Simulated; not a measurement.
**ZrPH$_{4}$OF$_{3}$: geometry relaxation (part 1 of 2)**

System: ZrPH$_{4}$OF$_{3}$.
Method: RHF/def2-SVP.

The input holds or restrains some coordinates. It belongs to a series of runs on one base structure; here: pulled along the bonds that form and break, towards end B.

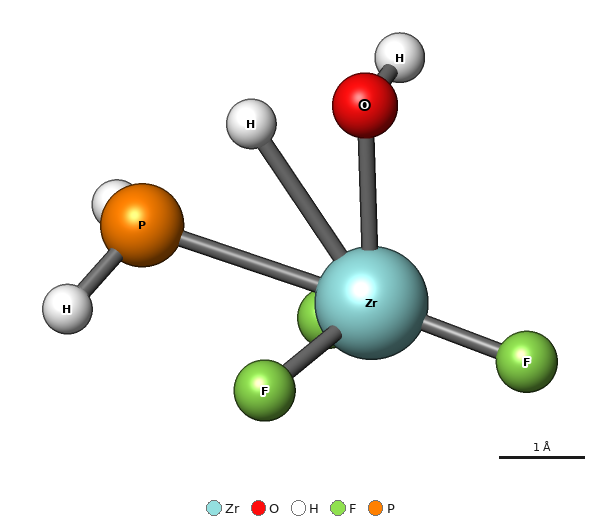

**Figure 1.** The structure as given in the input (ball-and-stick view, seen at a tilt). Sticks mark near contacts. Bond lengths as drawn: F–Zr 1.98 Å, H–O 1.01 Å, H–P 1.42 Å, H–Zr 2.57 Å, O–Zr 2.42 Å and P–Zr 2.87 Å.

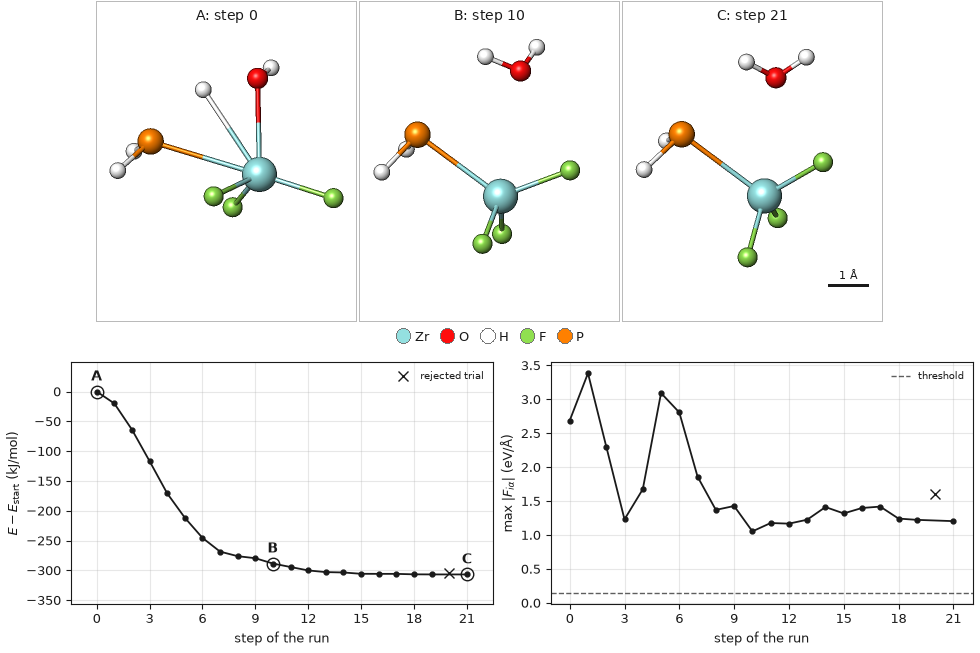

**Figure 2.** Frames of the restrained relaxation (ball-and-stick view, seen at a tilt) above the curves, on which the letters mark them (the first geometry is step 0 here and step 1 in the log).

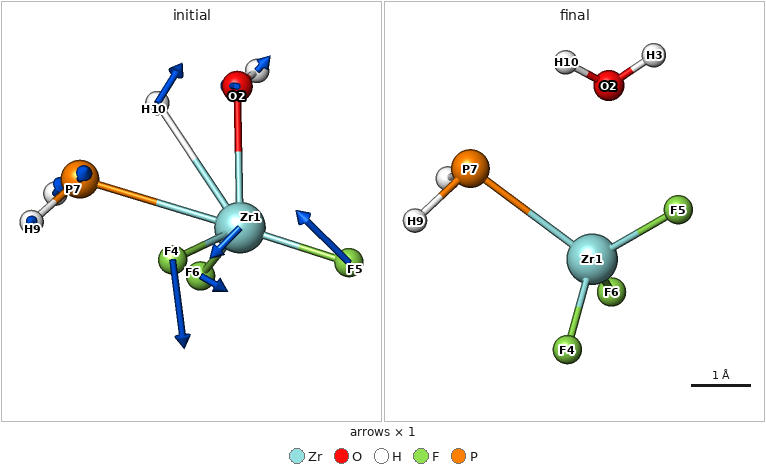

**Figure 3.** Before (left) and after (right) the restrained relaxation, at one scale (ball-and-stick view, seen at a tilt). The blue arrows give the displacements, at true length. The energy falls by 306.8 kJ/mol in 21 geometry steps. The largest force component goes from 2.7 to 1.2 eV/Å. The line search rejected the trial step at point 20 (counted from 0) and went back. The atom that moves furthest after the best rigid fit is F4 (1.60 Å). By element the largest moves are F 1.60 Å, O 1.06 Å, H 0.94 Å, Zr 0.76 Å, P 0.58 Å. Among the contacts that change: Zr1–H10 2.568 → 3.486 Å, Zr1–O2 2.420 → 3.254 Å, O2–H10 1.395 → 0.971 Å, Zr1–P7 2.870 → 2.594 Å. New bonds form: O2–H10 (1.40 → 0.97 Å). Bonds break: Zr1–O2 (2.42 → 3.25 Å). Among the angles that change: F5–Zr1–P7 176.6° → 108.8°, F6–Zr1–P7 72.8° → 112.0°, F4–Zr1–P7 67.2° → 105.7°. (Atoms are counted from 1 in the order of the input.)

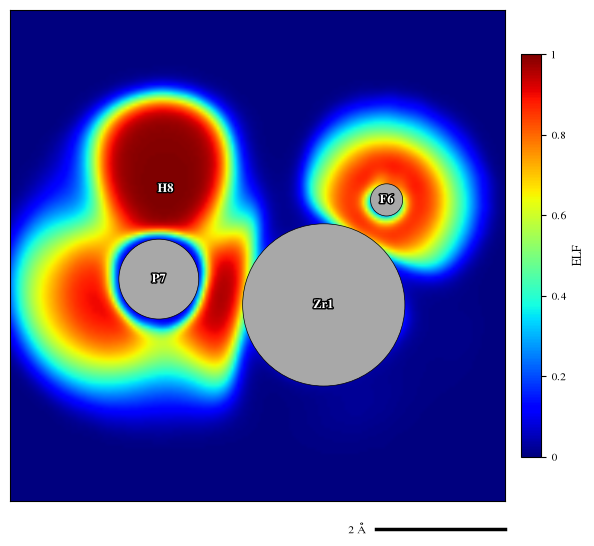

**Figure 4.** ELF on the plane of atoms F6, Zr1 and P7. Grey discs, where drawn, cover atomic cores. The section cuts through Zr, F, P and H sites. Zr–F (1.90 Å): the ELF peaks at about 0.85 in the valence shell of F, 0.5 Å from its nucleus, and drops to about 0.20 between the two atoms. Zr–P (2.59 Å): the ELF peaks at about 0.95 in the valence shell of P, 1.0 Å from its nucleus, and is about 0.75 at the midpoint. P–H (1.42 Å): the ELF climbs to about 1 towards the hydrogen, as it does in any bond to H.

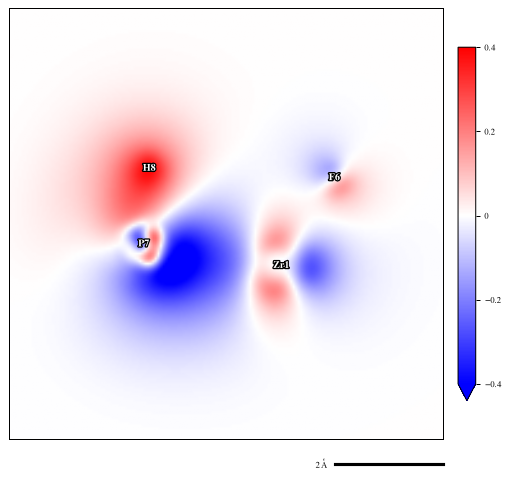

**Figure 5.** One frontier orbital on the plane of atoms F6, Zr1 and P7 (values in Å⁻³ᐟ²; the overall sign is arbitrary). The HOMO−1, at −12.06 eV.

The input that produced these results follows, with the program's output.

**Input file**
```yaml
crystal:
  periodic: [false, false, false]
  atoms:
    - { symbol: Zr, position_ang: [0.0, 0.0, 0.0] }
    - { symbol: O, position_ang: [0.0, 0.0, 2.42] }
    - { symbol: H, position_ang: [-0.9095, -0.2814, 2.7571] }
    - { symbol: F, position_ang: [1.8671, 0.0, -0.6593] }
    - { symbol: F, position_ang: [-0.9326, 1.6157, -0.6593] }
    - { symbol: F, position_ang: [-0.9326, -1.6157, -0.6593] }
    - { symbol: P, position_ang: [1.4979, -2.2747, 0.905] }
    - { symbol: H, position_ang: [0.7017, -3.4444, 0.7861] }
    - { symbol: H, position_ang: [2.6682, -2.4171, 0.1133] }
    - { symbol: H, position_ang: [0.7549, -1.1463, 2.1706] }
basis:
  gaussian: { orbitals: def2-SVP }
hamiltonian:
  xc: hf
relax:
  f_tol: 0.15
  max_steps: 25
  restrain:
    - { distance: [0, 6], at: 2.57, k: 30.0 }
    - { distance: [9, 1], at: 1.01, k: 30.0 }
    - { distance: [0, 1], at: 3.27, k: 30.0 }
    - { distance: [9, 6], at: 2.62, k: 30.0 }
output:
  orbitals: {}
```

Command:
```bash
dft run input.yaml --threads 2 --pin off --max-ram 3072MiB --backend cpu --events-out ev --progress --plain --runs-dir out
```

**Log**
```
The last accepted step is kept in [file] (removed where the run ends without a failure and the disk answers)
Engine: dft, aarch64-unknown-linux-gnu
Functional definition: HF
  exchange = exact_x
  correlation = 0
1303 factors; integrals over basis functions are off by at most 3.0e-4 eV
mean field evaluation 1: about -20740.9438 eV, gradient 6.3e1 eV
mean field evaluation 2: about -20741.0609 eV, gradient 6.3e1 eV
mean field evaluation 4: about -20748.9130 eV, gradient 2.9e0 eV
mean field evaluation 8: about -20749.0057 eV, gradient 1.9e-1 eV
mean field -20749.00604383 eV, -762.5119079294 hartree, gradient 5.9e-6 eV, S^2 0.000000; 0 other end points of the search recorded, 0 dependent functions left out
the calculation of the forces begins
reference -20749.00604383 eV, -762.5119079294 hartree; 33, 33 occupied and 92, 92 virtual orbitals, 1303 factors
relax step   1: F+E_penalty+E_count = -20749.00604383 eV  Δ(F+E_penalty+E_count) = +0.000e0 eV  max|allowed force component| = 2.687e0 eV/Å  E_restraint = 23.27618020 eV  max|allowed force component, restraints' pulls added| = 2.441e1 eV/Å  Δτ_max = 0.0000 Å  (43 SCF iters, accepted)
  distance Zr 0 - P 6 = 2.8700 Å
  distance H 9 - O 1 = 1.3950 Å
  distance Zr 0 - O 1 = 2.4200 Å
  distance H 9 - P 6 = 1.8512 Å
these checks for a lower state are left out or cut short: starts, cluster_reference, orbital_swaps, neighbouring_geometries, increment
1303 factors; integrals over basis functions are off by at most 4.6e-4 eV
mean field evaluation 16: about -20748.9761 eV, gradient 1.1e0 eV
mean field -20749.21268165 eV, -762.5195017293 hartree, gradient 1.3e-5 eV, S^2 0.000000; 0 other end points of the search recorded, 0 dependent functions left out
[... from here on the field's lines of each further geometry are left out, up to the last ...]
relax step   2: F+E_penalty+E_count = -20749.21268165 eV  Δ(F+E_penalty+E_count) = -2.066e-1 eV  max|allowed force component| = 3.384e0 eV/Å  E_restraint = 9.75146720 eV  max|allowed force component, restraints' pulls added| = 1.648e1 eV/Å  Δτ_max = 0.1949 Å  (47 SCF iters, accepted)
relax step   3: F+E_penalty+E_count = -20749.66791926 eV  Δ(F+E_penalty+E_count) = -4.552e-1 eV  max|allowed force component| = 2.305e0 eV/Å  E_restraint = 3.06886776 eV  max|allowed force component, restraints' pulls added| = 8.016e0 eV/Å  Δτ_max = 0.1948 Å  (42 SCF iters, accepted)
relax step   4: F+E_penalty+E_count = -20750.21572571 eV  Δ(F+E_penalty+E_count) = -5.478e-1 eV  max|allowed force component| = 1.231e0 eV/Å  E_restraint = 0.34542400 eV  max|allowed force component, restraints' pulls added| = 2.705e0 eV/Å  Δτ_max = 0.1944 Å  (42 SCF iters, accepted)
relax step   5: F+E_penalty+E_count = -20750.77635352 eV  Δ(F+E_penalty+E_count) = -5.606e-1 eV  max|allowed force component| = 1.675e0 eV/Å  E_restraint = 0.03986570 eV  max|allowed force component, restraints' pulls added| = 1.126e0 eV/Å  Δτ_max = 0.1946 Å  (41 SCF iters, accepted)
relax step   6: F+E_penalty+E_count = -20751.19990813 eV  Δ(F+E_penalty+E_count) = -4.236e-1 eV  max|allowed force component| = 3.092e0 eV/Å  E_restraint = 0.04613849 eV  max|allowed force component, restraints' pulls added| = 2.991e0 eV/Å  Δτ_max = 0.1990 Å  (47 SCF iters, accepted)
relax step   7: F+E_penalty+E_count = -20751.54988653 eV  Δ(F+E_penalty+E_count) = -3.500e-1 eV  max|allowed force component| = 2.806e0 eV/Å  E_restraint = 0.03660589 eV  max|allowed force component, restraints' pulls added| = 2.517e0 eV/Å  Δτ_max = 0.2000 Å  (39 SCF iters, accepted)
relax step   8: F+E_penalty+E_count = -20751.78895843 eV  Δ(F+E_penalty+E_count) = -2.391e-1 eV  max|allowed force component| = 1.860e0 eV/Å  E_restraint = 0.03127873 eV  max|allowed force component, restraints' pulls added| = 1.285e0 eV/Å  Δτ_max = 0.2000 Å  (40 SCF iters, accepted)
relax step   9: F+E_penalty+E_count = -20751.86834831 eV  Δ(F+E_penalty+E_count) = -7.939e-2 eV  max|allowed force component| = 1.371e0 eV/Å  E_restraint = 0.03064204 eV  max|allowed force component, restraints' pulls added| = 5.965e-1 eV/Å  Δτ_max = 0.1702 Å  (39 SCF iters, accepted)
relax step  10: F+E_penalty+E_count = -20751.90363804 eV  Δ(F+E_penalty+E_count) = -3.529e-2 eV  max|allowed force component| = 1.428e0 eV/Å  E_restraint = 0.03714331 eV  max|allowed force component, restraints' pulls added| = 1.591e0 eV/Å  Δτ_max = 0.1950 Å  (39 SCF iters, accepted)
relax step  11: F+E_penalty+E_count = -20751.99645699 eV  Δ(F+E_penalty+E_count) = -9.282e-2 eV  max|allowed force component| = 1.054e0 eV/Å  E_restraint = 0.03516295 eV  max|allowed force component, restraints' pulls added| = 3.072e-1 eV/Å  Δτ_max = 0.1996 Å  (39 SCF iters, accepted)
relax step  12: F+E_penalty+E_count = -20752.05664883 eV  Δ(F+E_penalty+E_count) = -6.019e-2 eV  max|allowed force component| = 1.177e0 eV/Å  E_restraint = 0.03195219 eV  max|allowed force component, restraints' pulls added| = 3.183e-1 eV/Å  Δτ_max = 0.1995 Å  (39 SCF iters, accepted)
relax step  13: F+E_penalty+E_count = -20752.11615377 eV  Δ(F+E_penalty+E_count) = -5.950e-2 eV  max|allowed force component| = 1.168e0 eV/Å  E_restraint = 0.03365893 eV  max|allowed force component, restraints' pulls added| = 3.511e-1 eV/Å  Δτ_max = 0.2000 Å  (39 SCF iters, accepted)
relax step  14: F+E_penalty+E_count = -20752.14525411 eV  Δ(F+E_penalty+E_count) = -2.910e-2 eV  max|allowed force component| = 1.226e0 eV/Å  E_restraint = 0.03531176 eV  max|allowed force component, restraints' pulls added| = 2.705e-1 eV/Å  Δτ_max = 0.2000 Å  (39 SCF iters, accepted)
relax step  15: F+E_penalty+E_count = -20752.15163924 eV  Δ(F+E_penalty+E_count) = -6.385e-3 eV  max|allowed force component| = 1.413e0 eV/Å  E_restraint = 0.03871001 eV  max|allowed force component, restraints' pulls added| = 4.634e-1 eV/Å  Δτ_max = 0.0495 Å  (39 SCF iters, accepted)
relax step  16: F+E_penalty+E_count = -20752.17464812 eV  Δ(F+E_penalty+E_count) = -2.301e-2 eV  max|allowed force component| = 1.319e0 eV/Å  E_restraint = 0.03664039 eV  max|allowed force component, restraints' pulls added| = 2.711e-1 eV/Å  Δτ_max = 0.1457 Å  (39 SCF iters, accepted)
relax step  17: F+E_penalty+E_count = -20752.17563735 eV  Δ(F+E_penalty+E_count) = -9.892e-4 eV  max|allowed force component| = 1.399e0 eV/Å  E_restraint = 0.03678233 eV  max|allowed force component, restraints' pulls added| = 3.876e-1 eV/Å  Δτ_max = 0.0270 Å  (40 SCF iters, accepted)
relax step  18: F+E_penalty+E_count = -20752.17584471 eV  Δ(F+E_penalty+E_count) = -2.074e-4 eV  max|allowed force component| = 1.419e0 eV/Å  E_restraint = 0.03688741 eV  max|allowed force component, restraints' pulls added| = 4.274e-1 eV/Å  Δτ_max = 0.0105 Å  (40 SCF iters, accepted)
relax step  19: F+E_penalty+E_count = -20752.18388190 eV  Δ(F+E_penalty+E_count) = -8.037e-3 eV  max|allowed force component| = 1.243e0 eV/Å  E_restraint = 0.03674752 eV  max|allowed force component, restraints' pulls added| = 1.571e-1 eV/Å  Δτ_max = 0.1000 Å  (40 SCF iters, accepted)
relax step  20: F+E_penalty+E_count = -20752.18543244 eV  Δ(F+E_penalty+E_count) = -1.551e-3 eV  max|allowed force component| = 1.224e0 eV/Å  E_restraint = 0.03676650 eV  max|allowed force component, restraints' pulls added| = 1.185e-1 eV/Å  Δτ_max = 0.0412 Å  (39 SCF iters, accepted)
relax step  21: F+E_penalty+E_count = -20752.15345828 eV  Δ(F+E_penalty+E_count) = +3.197e-2 eV  max|allowed force component| = 1.601e0 eV/Å  E_restraint = 0.03588885 eV  max|allowed force component, restraints' pulls added| = 1.639e0 eV/Å  Δτ_max = 0.1952 Å  (39 SCF iters, rejected (line search))
the calculation of the forces begins
reference -20752.18601939 eV, -762.6287698759 hartree; 33, 33 occupied and 92, 92 virtual orbitals, 1303 factors
relax step  22: F+E_penalty+E_count = -20752.18601939 eV  Δ(F+E_penalty+E_count) = -5.870e-4 eV  max|allowed force component| = 1.205e0 eV/Å  E_restraint = 0.03603147 eV  max|allowed force component, restraints' pulls added| = 1.038e-1 eV/Å  Δτ_max = 0.0739 Å  (39 SCF iters, accepted)
  distance Zr 0 - P 6 = 2.5938 Å
  distance H 9 - O 1 = 0.9710 Å
  distance Zr 0 - O 1 = 3.2539 Å
  distance H 9 - P 6 = 2.6273 Å
1303 factors; integrals over basis functions are off by at most 7.2e-4 eV
mean field evaluation 224: about -20752.1860 eV, gradient 3.7e-4 eV
mean field -20752.18601939 eV, -762.6287698759 hartree, gradient 1.1e-5 eV, S^2 0.000000; 1 other end points of the search recorded, 0 dependent functions left out
the calculation of the forces begins
reference -20752.18601939 eV, -762.6287698759 hartree; 33, 33 occupied and 92, 92 virtual orbitals, 1303 factors
Total energy: -20752.18601939 eV, -762.6287698759 hartree
Atom 0 at     0.361802    -0.405793    -0.528647 Å, force    -0.576179     0.394450     0.035946 eV/Å
Atom 1 at    -0.714009    -0.790281     2.518083 Å, force     1.175233    -0.185114     0.100285 eV/Å
Atom 2 at    -0.982065    -0.018187     3.000365 Å, force     0.050155    -0.101556    -0.085971 eV/Å
Atom 3 at     1.356502    -0.217568    -2.133162 Å, force     0.001239    -0.003301     0.012775 eV/Å
Atom 4 at     0.199376     1.342097     0.216337 Å, force     0.001785    -0.025146    -0.028228 eV/Å
Atom 5 at    -1.280300    -1.262223    -0.956934 Å, force     0.006416    -0.001902     0.000569 eV/Å
Atom 6 at     1.831726    -1.853323     1.043490 Å, force     0.531082    -0.477713     0.269526 eV/Å
Atom 7 at     0.987986    -2.989562     0.986509 Å, force     0.008591     0.004600     0.000113 eV/Å
Atom 8 at     2.810448    -2.316882     0.137771 Å, force     0.006706    -0.004992    -0.000069 eV/Å
Atom 9 at     0.143634    -1.052178     2.890387 Å, force    -1.205028     0.400673    -0.304946 eV/Å
Dipole moment:     0.059222     0.034104     0.422099 e Å
```

**Trajectory as extended XYZ (Å, eV, eV/Å), 22 frames, from step=1 to step=22**
```
10
Properties=species:S:1:pos:R:3:forces:R:3 step=1 energy=-20749.00604
Zr    0.0000    0.0000    0.0000    1.8046  -2.6873   0.2771
O     0.0000    0.0000    2.4200   -1.8542  -2.6118  -2.3371
H    -0.9095   -0.2814    2.7571    2.6672   0.8375  -0.5963
F     1.8671    0.0000   -0.6593   -2.0324   1.5122   0.0703
F    -0.9326    1.6157   -0.6593    0.6879  -1.2691   0.6245
F    -0.9326   -1.6157   -0.6593   -0.1835   2.5244   0.2463
P     1.4979   -2.2747    0.9050   -1.3581   0.4780   1.1798
H     0.7017   -3.4444    0.7861    0.6118   0.3005  -0.0350
H     2.6682   -2.4171    0.1133   -0.4535   0.0523   0.6685
H     0.7549   -1.1463    2.1706    0.1103   0.8633  -0.0981
10
Properties=species:S:1:pos:R:3:forces:R:3 step=2 energy=-20749.21268
Zr    0.0497   -0.0742   -0.1411    0.9901  -1.2942   1.2870
O     0.0222   -0.0452    2.5662    0.7595  -3.3840  -3.1890
H    -0.9051   -0.2814    2.7609    1.5416  -0.0126   0.1555
F     1.8652    0.0165   -0.6686   -0.2869   1.5259  -0.8218
F    -0.9221    1.5967   -0.6527    0.7656  -1.4063   0.5772
F    -0.9437   -1.6044   -0.6659   -1.0736   1.1165  -0.5743
P     1.4930   -2.2907    0.7959   -1.4471   1.1743   1.9064
H     0.7051   -3.4486    0.7828    0.4796  -0.2827  -0.3927
H     2.6771   -2.4198    0.1096    0.3545  -0.4640  -0.3180
H     0.6737   -1.0129    2.2872   -2.0833   3.0269   1.3697
```

Timing: the run behind this (10 atoms in its input) took 57 s (wall time) on 2 threads of Arm Neoverse V1, with a peak memory of 0.29 GiB. The host was shared, and the program was a development build.
